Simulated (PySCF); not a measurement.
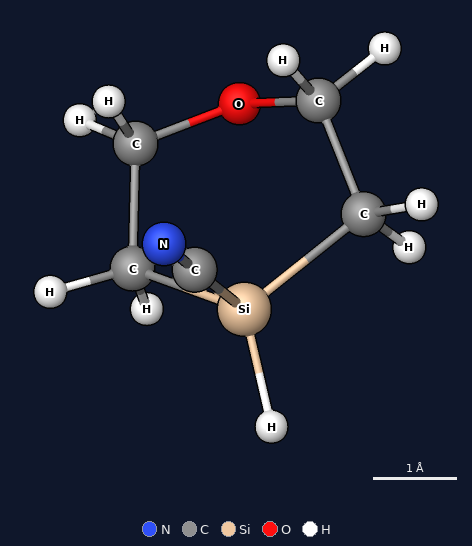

*The structure as given in the input (ball-and-stick view, seen at a tilt).*

Run report: C₅H₉NOSi, spin–spin coupling calculation

C₅H₉NOSi, computed with PBE0/6-311G** indirect spin-spin coupling, non-relativistic, gas phase (PySCF 2.14.0).

The run did not end well. The geometry comes from this level: GFN2-xTB.

### Log
```
final grid: 138520 points
cycle   1  E = -254.1600066382  dE =  1.997e+02  |g| = 2.426e+01  |ddm| = 3.420e+02
SCF not converged, last energy = -254.1600066382
```

The run was set up as follows.

### Input file
```
{"job": {"kind": "j", "xc": "PBE0", "basis": "6-311G**", "scf": {"max_cycle": 1, "guess": "1e"}}, "charge": 0, "multiplicity": 1}
N      2.290397    -1.922331     1.668015
C      1.823564    -1.420654     0.749688
Si     1.036781    -0.587485    -0.733203
C     -0.778123    -1.152609    -0.798055
C     -1.580576    -0.408263     0.275451
O     -1.468758     0.993065     0.194902
C     -0.236326     1.509502     0.638900
C      0.919948     1.269457    -0.338790
H      1.832233    -0.920966    -1.915314
H     -0.893281    -2.224660    -0.641772
H     -1.204323    -0.919319    -1.774488
H     -1.267235    -0.750455     1.274492
H     -2.648745    -0.614102     0.159986
H      0.015559     1.079823     1.621431
H     -0.408068     2.582489     0.765277
H      1.835850     1.667606     0.096654
H      0.724105     1.830932    -1.253084
```

The first line tells a small driver script what to run in PySCF; the rest is the geometry in Å.

Run as:
```bash
OMP_NUM_THREADS=1 python <driver script> task.json out
```

### Outcome

```csv
quantity,value
outcome,not converged
total energy,−254.160007 hartree
HOMO,8.32 eV
LUMO,10.40 eV
dipole moment,533.37 D
hardware,"1 CPU thread, shared host"
wall time,5.9 s
peak memory,0.8 GiB
```

### Diagnosis

Some settings of this run were drawn to be unusual or wrong. The run did not converge. At least one of its steps failed, so the values that rest on that step are not results.

Hardware used: one thread of Intel Xeon Platinum 8259CL. The machine was shared with other jobs.
